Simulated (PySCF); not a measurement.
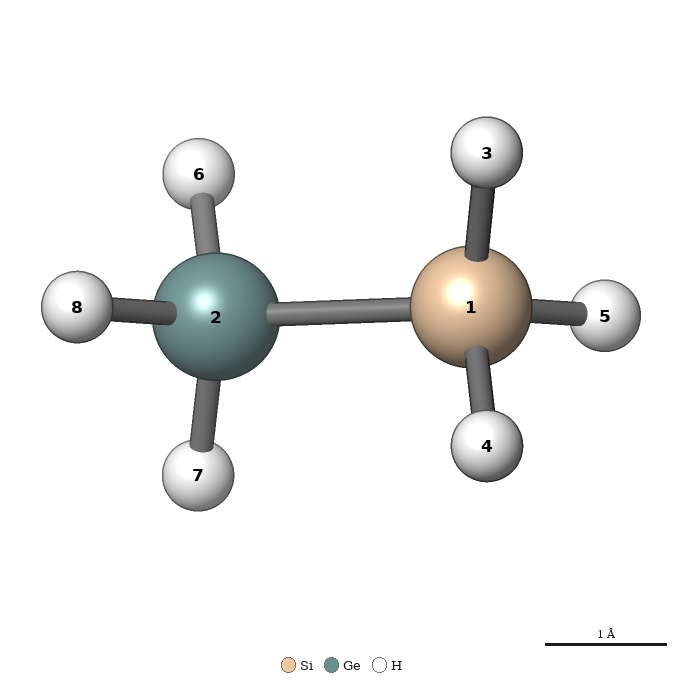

The atoms are numbered. The computed structure is the end point of a PBE0-D3(BJ)/def2-SVP optimisation. No frequency run is at hand to confirm it as a minimum.

Give the bond lengths.

```csv
bond,length (Å)
Si1–Ge2,2.381
Si1–H3,1.495
Si1–H4,1.495
Si1–H5,1.495
Ge2–H6,1.540
Ge2–H7,1.540
Ge2–H8,1.540
```

Timing: the PBE0-D3(BJ)/def2-SVP geometry optimisation behind this (8 atoms in its input) took 8.3 s of wall time on one thread (processor not recorded).
